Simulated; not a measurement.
C3H9BF2Si2 (SMILES FB(F)[C@H]1CC[SiH2][SiH2]1)

Input file:

```
crystal:
  periodic: [false, false, false]
  atoms:
    - symbol: C
      position_ang: [1.003160, 0.597505, 2.027959]
    - symbol: C
      position_ang: [1.654826, 0.559428, 0.628330]
    - symbol: C
      position_ang: [0.618330, 0.667423, -0.506274]
    - symbol: B
      position_ang: [1.942564, 0.313744, 3.223646]
    - symbol: F
      position_ang: [1.635528, 0.678857, 4.464874]
    - symbol: F
      position_ang: [3.082769, -0.354885, 3.074880]
    - symbol: Si
      position_ang: [-0.721269, -0.667748, -0.252438]
    - symbol: Si
      position_ang: [-0.399326, -0.733987, 2.073096]
    - symbol: H
      position_ang: [0.469091, 1.552233, 2.194144]
    - symbol: H
      position_ang: [2.225587, -0.381829, 0.523942]
    - symbol: H
      position_ang: [2.401281, 1.369587, 0.540674]
    - symbol: H
      position_ang: [1.098386, 0.593849, -1.496470]
    - symbol: H
      position_ang: [0.125555, 1.656483, -0.467390]
    - symbol: H
      position_ang: [-0.356920, -1.955291, -0.921098]
    - symbol: H
      position_ang: [-2.075203, -0.243908, -0.721401]
    - symbol: H
      position_ang: [-1.524476, -0.314120, 2.959821]
    - symbol: H
      position_ang: [0.135815, -2.040371, 2.572378]
basis:
  gaussian:
    orbitals: def2-SVPD
hamiltonian:
  xc: pbe0
output: {forces: true, orbitals: {seedname: orbitals}}
```

Run with:

```sh
dft run input.yaml --threads 4 --pin off --max-ram 7830MiB --events-out events.jsonl --progress --plain --runs-dir runs
```

Geometry: r2SCAN-D4/def2-SVP.

The calculation used isolated molecule in a Gaussian basis; Kohn-Sham density functional theory, functional PBE0.

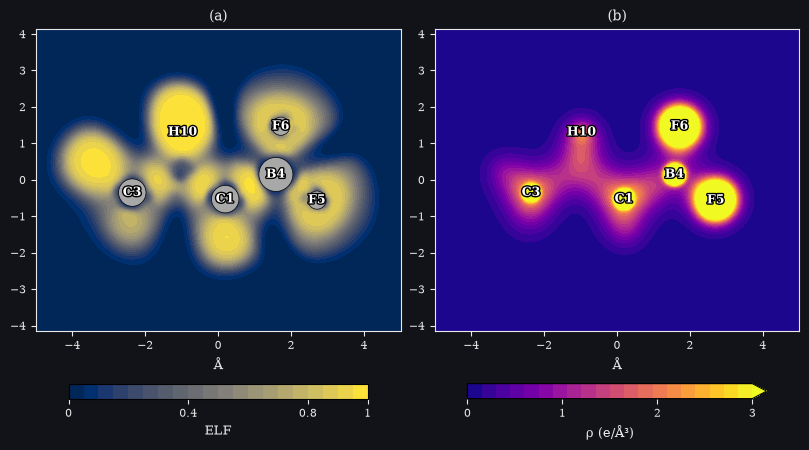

Figure 1. (a) ELF; (b) total electron density on the plane of atoms F5, B4 and F6. Grey discs cover the atomic cores in the ELF map.

### What does the map show?

- Atoms in the plane: C, B, F and H.
- B–F (1.33 Å): ρ is about 2.1 e/Å³ halfway; the ELF peaks at about 0.85 between the atoms, as expected for a shared but strongly polarised pair.
- C–B (1.55 Å): the density is about 1.5 e/Å³ at the midpoint; the ELF peaks at about 0.95 between the atoms, as expected for localised, covalent bonding.
- The ELF also peaks beside F5 and F6, away from the bonds: lone-pair regions.

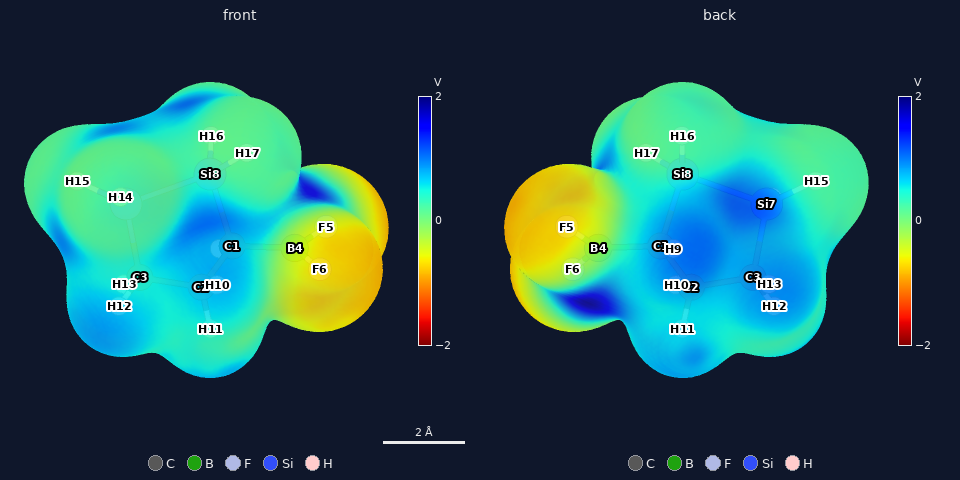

Figure 2. The electrostatic potential painted on the density surface at 0.002 e/bohr³, seen from the front and from behind; red is negative and blue positive.

### Which sites attract a positive test charge, and which a negative one?

A positive charge is drawn to the negative regions and a negative charge to the positive ones. The most negative region (about −0.9 V) lies over F5 and F6, the most positive (about +1.7 V) over B4.

### How polar is the molecule by this calculation?

Its dipole moment is 2.33 D.

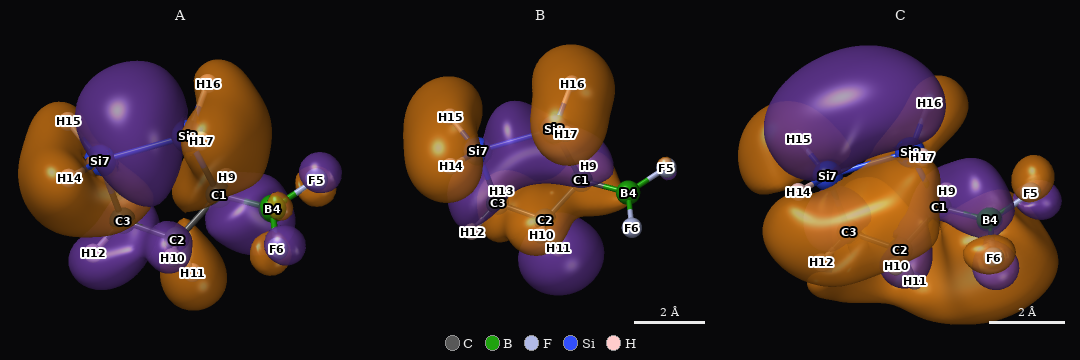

Figure 3. Three frontier orbitals at ±0.04 Å⁻³ᐟ² (orange and purple are the two phases), in no order.

### Which picture is the HOMO−1, the HOMO and the LUMO?

B is the HOMO−1 (−8.93 eV). Its weight (Hirshfeld) is mainly on Si7 (about 20 %), Si8 (about 15 %), C2 (about 15 %), C3 (about 10 %), H11 (about 10 %) and C1 (about 5 %). A is the HOMO (−7.79 eV). It lies mainly on Si7 (about 30 %), Si8 (about 30 %), C1 (about 10 %) and C3 (about 10 %). C is the LUMO (−0.36 eV). By Hirshfeld shares it lies mainly on Si8 (about 20 %), Si7 (about 20 %), B4 (about 15 %) and C1 (about 5 %).

### What is the HOMO–LUMO gap?

7.43 eV between the orbital energies.

The run behind this (17 atoms in its input) took 11 s of wall time on 4 threads of Arm Neoverse V1. The host was shared, so the time is rough. The program was a development build.
